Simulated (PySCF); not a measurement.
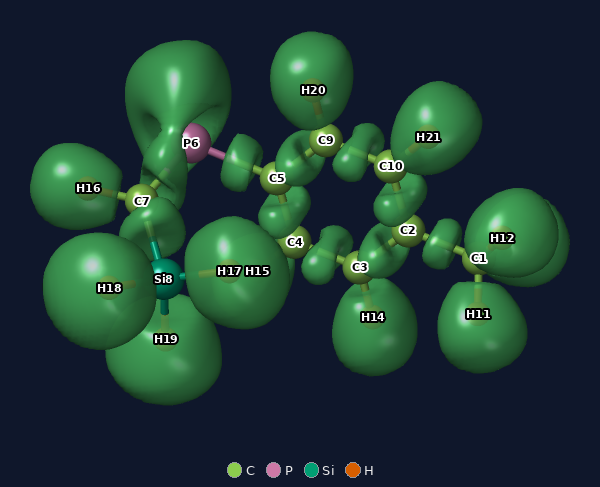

The picture shows: C8H11PSi. Isosurface of the ELF at 0.75 (green), seen across its widest extent. Only the valence region is drawn (cores and ρ < 0.01 e/Å³ removed).

Geometry: GFN2-xTB.

Theory: PBE0/pcSseg-1, SCF density, gas phase, non-relativistic (PySCF 2.14.0).

```xyz
21

C    -3.2106    0.8705    0.6498
C    -1.9421    0.2044    0.2121
C    -1.0687    0.8456   -0.6592
C     0.1001    0.2347   -1.0685
C     0.4261   -1.0367   -0.6087
P     1.9676   -1.8696   -1.1405
C     3.1498   -0.8321   -0.5622
Si    3.0435    0.7297    0.4808
C    -0.4610   -1.6966    0.2343
C    -1.6244   -1.0762    0.6480
H    -3.0829    1.9493    0.7026
H    -3.5258    0.5036    1.6239
H    -4.0073    0.6605   -0.0646
H    -1.3078    1.8371   -1.0176
H     0.7697    0.7435   -1.7480
H     4.1562   -1.1634   -0.7998
H     1.8930    0.6849    1.3844
H     4.2844    0.8030    1.2582
H     2.9527    1.9110   -0.3845
H    -0.2254   -2.6938    0.5809
H    -2.2960   -1.5926    1.3197
```

Q: Identify the bonds, lone pairs and shells in this picture.

A: The ELF exceeds this value in seven regions between bonded C–C atoms (shared pairs), one region between bonded C–P atoms (shared pairs), one region between bonded C–Si atoms (shared pairs), eleven regions around hydrogen nuclei and one region on P in which the atom's valence shell and bonds are merged.

Values along some short contacts:
C–C (1.38 Å): the ELF peaks at about 0.95 between the atoms; localised, covalent bonding. C–P (1.68 Å): the ELF peaks at about 0.90 between the atoms; localised, covalent bonding.

Time and hardware: the PBE0/pcSseg-1 NMR shielding run behind this (21 atoms in its input) took 74 s (wall time) on one thread of Arm Neoverse V2, with a peak memory of 1.1 GiB. The host was shared with other jobs, which can slow a run.
